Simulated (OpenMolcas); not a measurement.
# HNO (nitroxyl): levels of theory compared

Aim: a comparison of 6 runs (HF/STO-3G, HF/def2-TZVPPD, B3LYP/def2-TZVPPD, SVWN5/def2-TZVPPD, r2SCAN/def2-TZVPPD, CCSD(T)/def2-TZVPPD) of HNO (nitroxyl). 

The calculation is run with OpenMolcas 26.06.

1 further run of the same task is left out (set aside as unsound or not needed).

**1. Starting point**

HNO has 3 atoms, charge 0, and is taken as a singlet. As SMILES, `N=O`. The shape is that of a PBE0-D4/def2-TZVP optimisation.

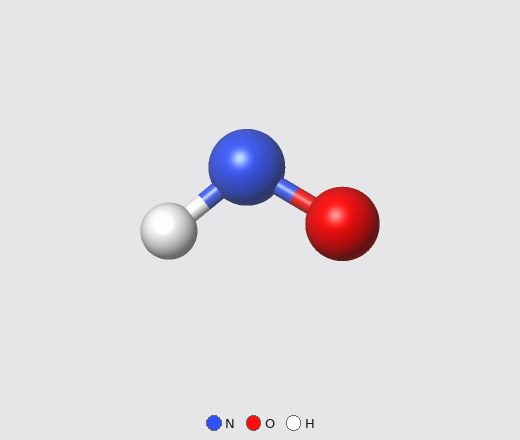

The structure, seen from a chosen angle (nitrogen blue, oxygen red, hydrogen white).

**2. Energy and forces at HF/STO-3G (run 1)**

run.input reads:

```
&GATEWAY
 BasLib=$CurrDir
 Coord
 3
 angstrom
 N       -0.283700       0.312790      -0.117160
 O        0.755300       0.397200       0.456500
 H       -0.471600      -0.709980      -0.339350
 Basis=STO-3G
 Group=NoSym

&SEWARD

&SCF
 Thresholds=1e-10 1e-07 1e-07 1e-05
 PrOrbitals=1 2

&ALASKA
```

The basis set STO-3G is read from a file made from the Basis Set Exchange's data (not shown).

The run is started by

```
$ export MOLCAS_MEM=1860
$ pymolcas run.input > run.log
```

Standard output:

```text
--- Start Module: gateway ---
[...]
--- Stop Module: gateway /rc=_RC_ALL_IS_WELL_ ---
[...]
      Basis functions           11
[...]
--- Start Module: scf ---
[...]
       Convergence after  12 Iterations
[...]
::    Total SCF energy                               -128.0583906582
[...]
      Total spin, S                                     0.0000000000
[...]
      Total electronic charge=   16.000000
      Total            charge=   -0.000000
[...]
      Dipole Moment (debye):
      Origin of the operator (angstrom)=    0.2462    0.3231    0.1716
                   X= -1.5173E-01               Y= -1.3741E+00               Z= -2.4387E-01           Total=  1.4038E+00
      Quadrupole Moment (debye*angstrom):
[...]
--- Stop Module: scf /rc=_RC_ALL_IS_WELL_ ---
--- Start Module: alaska ---
[...]
 *              Molecular gradients               *
 **************************************************
  Irreducible representation: a
 ------------------------------------------------------------------------------------------
                              X                       Y                       Z
 ------------------------------------------------------------------------------------------
  N1                8.49962070016215E-02   -1.25966395013679E-02    4.46360057999726E-02
  O2               -8.81619974882462E-02   -6.77538214013196E-03   -4.86311218427531E-02
  H3                3.16579048663468E-03    1.93720216415003E-02    3.99511604278457E-03
 ------------------------------------------------------------------------------------------
--- Stop Module: alaska /rc=_RC_ALL_IS_WELL_ ---
[...]
```

Wall time 1.4 s (1 thread of Arm Neoverse V2, shared host); peak memory 0.37 GiB.

**3. Energy and forces at HF/def2-TZVPPD (run 2)**

coord.xyz reads:

```xyz
3

N     -0.283700     0.312790    -0.117160
O      0.755300     0.397200     0.456500
H     -0.471600    -0.709980    -0.339350
```

run.inp reads:

```
&GATEWAY
BasLib = $CurrDir
Coord = coord.xyz
Basis = def2-TZVPPD
Group = NoSym
&SEWARD
&SCF
Thresholds = 1e-10 1e-07 1e-07 1e-05
PrOrbitals = 0
&ALASKA
```

The basis set def2-TZVPPD is read from a file made from the Basis Set Exchange's data (not shown).

The run is started by

```
$ export MOLCAS_MEM=1860
$ pymolcas run.inp > run.log
```

Standard output:

```text
--- Start Module: gateway ---
[...]
--- Stop Module: gateway /rc=_RC_ALL_IS_WELL_ ---
[...]
      Basis functions           94
[...]
--- Start Module: scf ---
[...]
       Convergence after  15 Iterations
[...]
::    Total SCF energy                               -129.8455964030
[...]
      Total spin, S                                     0.0000000000
[...]
      Total electronic charge=   16.000000
      Total            charge=   -0.000000
[...]
      Dipole Moment (debye):
      Origin of the operator (angstrom)=    0.2462    0.3231    0.1716
                   X= -8.3679E-01               Y= -1.6018E+00               Z= -6.4234E-01           Total=  1.9180E+00
      Quadrupole Moment (debye*angstrom):
[...]
--- Stop Module: scf /rc=_RC_ALL_IS_WELL_ ---
[...]
--- Start Module: alaska ---
[...]
 *              Molecular gradients               *
 **************************************************
  Irreducible representation: a
 ------------------------------------------------------------------------------------------
                              X                       Y                       Z
 ------------------------------------------------------------------------------------------
  N1               -3.84194258027044E-02    1.95791208779903E-02   -1.85436786030211E-02
  O2                4.34679779031040E-02    4.20071840552605E-03    2.40785324757136E-02
  H3               -5.04855210043353E-03   -2.37798392835127E-02   -5.53485387268604E-03
 ------------------------------------------------------------------------------------------
--- Stop Module: alaska /rc=_RC_ALL_IS_WELL_ ---
[...]
```

Run time: 8.1 s. Hardware: 1 thread of Arm Neoverse V2, shared host; peak memory 0.52 GiB.

Runs 3 to 5 aren't shown in full; the table further down has their settings and results.

**4. The energy at CCSD(T)/def2-TZVPPD (run 6)**

job.input reads:

```
* HNO CCSD(T)

&gateway
  baslib=$CurrDir
  coord
  3
  angstrom
  N       -0.283700       0.312790      -0.117160
  O        0.755300       0.397200       0.456500
  H       -0.471600      -0.709980      -0.339350
  basis=def2-TZVPPD
  group=NoSym

&seward

&scf
  thresholds=1e-10 1e-07 1e-07 1e-05
  prorbitals=1 2

&rasscf
  fileorb=$Project.ScfOrb
  spin=1
  nactel=0 0 0
  inactive=8
  ras2=0
  outorbitals=Canonical
  orblisting=Nothing

&motra
  jobiph
  frozen=2

&ccsdt
  cct
  triples=2
  iterations=80
  accuracy=1e-08
  extrapolation=5 4
```

The basis set def2-TZVPPD is read from a file made from the Basis Set Exchange's data (not shown).

The run is started by

```
$ export MOLCAS_MEM=1860
$ pymolcas job.input > job.log
```

Standard output:

```text
--- Start Module: gateway ---
[...]
--- Stop Module: gateway /rc=_RC_ALL_IS_WELL_ ---
[...]
      Basis functions           94
[...]
       Convergence after  15 Iterations
[...]
::    Total SCF energy                               -129.8455964030
[...]
      Total spin, S                                     0.0000000000
[...]
      Number of active orbitals                  0
[...]
      Spin quantum number                      0.0
[...]
      Active orbitals                            0
[...]
      Number of CSFs                             1
[...]
      Number of root(s) required                 1
[...]
      Convergence after  4 iterations
[...]
      Natural orbitals and occupation numbers for root  1
      ************************************************************************************************************************
      *                                                    Final results                                                     *
      ************************************************************************************************************************
[...]
::    RASSCF root number  1 Total energy:   -129.84559640
[...]
      Total electronic charge=   16.000000
      Total            charge=   -0.000000
[...]
      Dipole Moment (debye):
      Origin of the operator (angstrom)=    0.2462    0.3231    0.1716
                   X= -8.3679E-01               Y= -1.6018E+00               Z= -6.4234E-01           Total=  1.9180E+00
      Quadrupole Moment (debye*angstrom):
[...]
--- Start Module: motra ---
[...]
--- Stop Module: motra /rc=_RC_ALL_IS_WELL_ ---
[...]
--- Start Module: ccsdt ---
[...]
      Convergence after                    19  Iterations
      Total energy (diff) :    -130.28621383      -0.00000000
[...]
 METHOD                       : CCSD+T(CCSD)+<T3(1)WT1> = CCSD(T)
[...]
       CCSD     =      -130.2862138294747
[...]
```

Run time: 29 s. Hardware: 1 thread of Arm Neoverse V2, shared host; peak memory 0.52 GiB.

**5. All runs side by side**

```
run                level  integration grid      task  energy (Eh)  dipole moment (D) of the reference  HOMO energy (eV)  LUMO energy (eV)  wall time
  1            HF/STO-3G                 –  gradient  -128.058391                                1.40             -8.83              6.30      1.4 s
  2       HF/def2-TZVPPD                 –  gradient  -129.845596                                1.92            -11.52              2.16      8.1 s
  3    B3LYP/def2-TZVPPD         UltraFine  gradient  -130.532031                                1.62             -6.93             -3.19       18 s
  4    SVWN5/def2-TZVPPD         UltraFine  gradient  -129.553428                                1.57             -5.52             -4.55       14 s
  5   r2SCAN/def2-TZVPPD         UltraFine  gradient  -130.460948                                1.54             -5.73             -4.05       24 s
  6  CCSD(T)/def2-TZVPPD                 –    energy  -130.305795                                1.92            -11.52              2.16       29 s
```

**6. Summary of results**

| quantity | value |
| --- | --- |
| run 6: total energy | -130.30579 Eh |
| run 6: dipole moment (mean-field density) | 1.92 D |
| run 6: HOMO energy (Hartree–Fock orbitals) | -11.52 eV |
| run 6: LUMO energy (Hartree–Fock orbitals) | 2.16 eV |
| run 6: HOMO–LUMO gap (Hartree–Fock orbitals) | 13.69 eV |
| run 6: correlation energy (2 core orbitals frozen) | -460.2 mEh |
| run 6: (T) correction | -19.58 mEh |

**Reading.** Over runs 1, 2, 3, 4, 5 the dipole moment (its size) runs from 1.40 D (HF/STO-3G) to 1.92 D (HF/def2-TZVPPD). Over runs 1, 2, 3, 4, 5 the HOMO–LUMO gap runs from 0.96 eV (SVWN5/def2-TZVPPD) to 15.14 eV (HF/STO-3G). The two ends differ in method and basis. Totals of different functionals can't be ranked against each other. In run 1 the basis is minimal, so the values are rough. All runs together took 94 s, the longest 29 s.
